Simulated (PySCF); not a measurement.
**N2H4 (hydrazine): levels of theory compared**

We compute a comparison of 6 runs (BLYP/cc-pVTZ, M06-L/cc-pVTZ, PBE/cc-pVTZ, SVWN5/cc-pVTZ, TPSS/cc-pVTZ, revPBE/cc-pVTZ) of N2H4 (hydrazine). The job is set up through a Python script.

The calculation is run with PySCF 2.14.0.

1 further run of the same task is left out (set aside as unsound or not needed).

## 1. Starting point

N2H4 has 6 atoms, charge 0, and is taken as a singlet. SMILES: `NN`. The N1–H4 distance was set to 1.314 Å, away from the relaxed value.

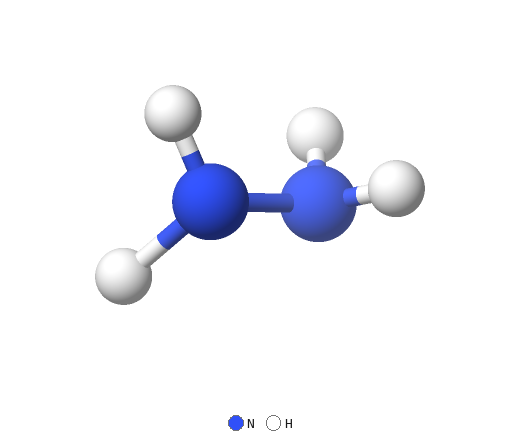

Viewed from a chosen angle; nitrogen blue, hydrogen white.

## 2. A single-point energy at BLYP/cc-pVTZ (run 1)

run.py reads:

```python
from pyscf import gto, dft

molecule = gto.Mole()
molecule.atom = '''
N     -0.307240    -0.506550     0.351480
N      0.275160     0.778950     0.245480
H     -1.248340    -0.542450    -0.024920
H      0.438700    -1.352200    -0.322700
H     -0.068240     1.299850    -0.554120
H      0.049360     1.298050     1.082680
'''
molecule.basis = 'cc-pvtz'
molecule.charge = 0
molecule.verbose = 3
molecule.max_memory = 1860
molecule.build()

ks = dft.RKS(molecule, xc='blyp')
ks.grids.level = 5
ks.conv_tol = 1e-10
ks.kernel()
if not ks.converged:
    ks = ks.newton().run(ks.mo_coeff, ks.mo_occ)

etot = ks.e_tot
print('E(%s) = %.9f' % ('BLYP', etot))
```

Started as:

```
$ OMP_NUM_THREADS=1 python run.py
```

Log:

```text
converged SCF energy = -111.836780211323
E(BLYP) = -111.836780211
```

It took 14 s on 1 thread of Arm Neoverse V1, shared host; peak memory 0.6 GiB.

## 3. A single-point energy at M06-L/cc-pVTZ (run 2)

run.py reads:

```python
from pyscf import gto, dft

system = gto.Mole()
system.atom = '''
N     -0.307240    -0.506550     0.351480
N      0.275160     0.778950     0.245480
H     -1.248340    -0.542450    -0.024920
H      0.438700    -1.352200    -0.322700
H     -0.068240     1.299850    -0.554120
H      0.049360     1.298050     1.082680
'''
system.verbose = 3
system.basis = 'cc-pvtz'
system.max_memory = 1860
system.build()

mf = dft.RKS(system, xc='m06-l')
mf.conv_tol = 1e-10
mf.grids.level = 5
mf.kernel()
if not mf.converged:
    mf = mf.newton().run(mf.mo_coeff, mf.mo_occ)

e_final = mf.e_tot
print('E(%s) = %.9f' % ('M06-L', e_final))
```

Started as:

```
$ OMP_NUM_THREADS=1 python run.py
```

Log:

```text
converged SCF energy = -111.8468656753
E(M06-L) = -111.846865675
```

Run time: 35 s. Hardware: 1 thread of Arm Neoverse V1, shared host; peak memory 0.66 GiB.

## 4. The energy at PBE/cc-pVTZ (run 3)

start.xyz reads:

```xyz
6
H4N2
N     -0.307240    -0.506550     0.351480
N      0.275160     0.778950     0.245480
H     -1.248340    -0.542450    -0.024920
H      0.438700    -1.352200    -0.322700
H     -0.068240     1.299850    -0.554120
H      0.049360     1.298050     1.082680
```

input.py reads:

```python
from pyscf import gto, dft

mol = gto.M(
    atom='start.xyz',
    spin=0,
    basis='cc-pvtz',
    verbose=3,
    max_memory=1860,
)

myscf = dft.RKS(mol)
myscf.xc = 'pbe'
myscf.conv_tol = 1e-10
myscf.grids.level = 5
myscf.kernel()
if not myscf.converged:
    myscf = myscf.newton().run(myscf.mo_coeff, myscf.mo_occ)

e_final = myscf.e_tot
print('E = %.10f Eh' % e_final)
```

Started as:

```
$ OMP_NUM_THREADS=1 python input.py
```

Log:

```text
converged SCF energy = -111.739418340384
E = -111.7394183404 Eh
```

It took 14 s on 1 thread of Arm Neoverse V1, shared host; peak memory 0.6 GiB.

Runs 4 to 5 aren't shown in full; the table further down has their settings and results.

## 5. The energy at revPBE/cc-pVTZ (run 6)

start.xyz is that of step 4.

job.py reads:

```python
from pyscf import gto, dft

mol = gto.M(
    atom='start.xyz',
    charge=0,
    basis='cc-pvtz',
    verbose=3,
    max_memory=1860,
)

calc0 = dft.RKS(mol, xc='revpbe')
calc0.conv_tol = 1e-10
calc0.grids.level = 5
calc0.kernel()
if not calc0.converged:
    calc0 = calc0.newton().run(calc0.mo_coeff, calc0.mo_occ)

e_tot = calc0.e_tot
print('E = %.10f Eh' % e_tot)
```

Started as:

```
$ OMP_NUM_THREADS=1 python job.py
```

Log:

```text
converged SCF energy = -111.842576465451
E = -111.8425764655 Eh
```

Run time: 14 s. Hardware: 1 thread of Arm Neoverse V1, shared host; peak memory 0.6 GiB.

## 6. All runs side by side

```tsv
run	level	energy (Eh)	dipole moment (D)	HOMO energy (eV)	LUMO energy (eV)	wall time
1	BLYP/cc-pVTZ	-111.836780	1.87	-5.33	-0.52	14 s
2	M06-L/cc-pVTZ	-111.846866	1.84	-5.70	0.07	35 s
3	PBE/cc-pVTZ	-111.739418	1.87	-5.41	-0.48	14 s
4	SVWN5/cc-pVTZ	-110.957218	1.91	-5.49	-0.57	11 s
5	TPSS/cc-pVTZ	-111.885856	1.88	-5.55	-0.26	35 s
6	revPBE/cc-pVTZ	-111.842576	1.85	-5.38	-0.43	14 s
```

## 7. Results

```
            quantity          value
 run 6: total energy  -111.84258 Eh
run 6: dipole moment         1.85 D
  run 6: HOMO energy       -5.38 eV
  run 6: LUMO energy       -0.43 eV
run 6: HOMO–LUMO gap        4.95 eV
```

What this shows: The dipole moment (its size) runs from 1.84 D (M06-L/cc-pVTZ) to 1.91 D (SVWN5/cc-pVTZ). The HOMO–LUMO gap runs from 4.81 eV (BLYP/cc-pVTZ) to 5.77 eV (M06-L/cc-pVTZ). Totals of different functionals can't be ranked against each other. All runs together took 2.1 min, the longest 35 s.
